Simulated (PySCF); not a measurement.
## Single-point calculation of CO$_{2}$

The run: single-point calculation of CO$_{2}$, multiplicity 3. Method and program: B2PLYP/STO-3G, UKS (PySCF 2.14.0).

The geometry is that of the parent species in another charge or spin state. The geometry comes from this level: PBE0-D4/def2-TZVP.

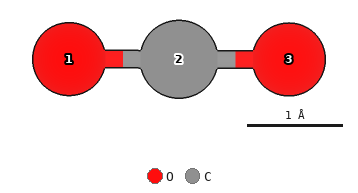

The input geometry (ball-and-stick view, seen on its broad side; atoms are numbered from 1 in the order of the input).

**Input (input.py)**
```python
from pyscf import gto, dft, mp

mol = gto.M(
    atom='''
O        0.371620      -1.091900       0.088230
C        0.000120       0.000050       0.000070
O       -0.371750       1.091850      -0.088290
''',
    basis='sto-3g',
    max_memory=1860,
    charge=0,
    verbose=3,
    spin=2,
)

mf = dft.UKS(mol)
mf.xc = '0.53*HF + 0.47*B88, 0.73*LYP'
mf.grids.level = 5
mf.conv_tol = 1e-10
mf.kernel()
if not mf.converged:
    mf = mf.newton().run(mf.mo_coeff, mf.mo_occ)

pt = mp.MP2(mf, frozen=3).run()
e_final = mf.e_tot + 0.27 * pt.e_corr
print('PT2 part  %.8f' % (0.27 * pt.e_corr))
print('E = %.10f Eh' % e_final)
```

Run as:
```bash
OMP_NUM_THREADS=1 python input.py
```

**Output**
```
WARN: HOMO 0.151762162266453 >= LUMO -0.376113501380874

converged SCF energy = -185.424724991452  <S^2> = 2.0018029  2S+1 = 3.0012017
E(UMP2) = -185.581202096106  E_corr = -0.156477104654144
E(SCS-UMP2) = -185.573569841229  E_corr = -0.14884484977702
PT2 part  -0.04224882
E = -185.4669738097 Eh
```

**Summary**

| quantity | value |
| --- | --- |
| outcome | converged |
| total energy | −185.466974 hartree |
| SCF energy | −185.424725 hartree |
| basis functions | 15 |
| ⟨S²⟩ | 2.002 |
| dipole moment | 0.00 D |
| hardware | 1 thread of Arm Neoverse V2, 24 GiB of memory available, shared host |
| wall time | 2.8 s |
| peak memory | 0.18 GiB |
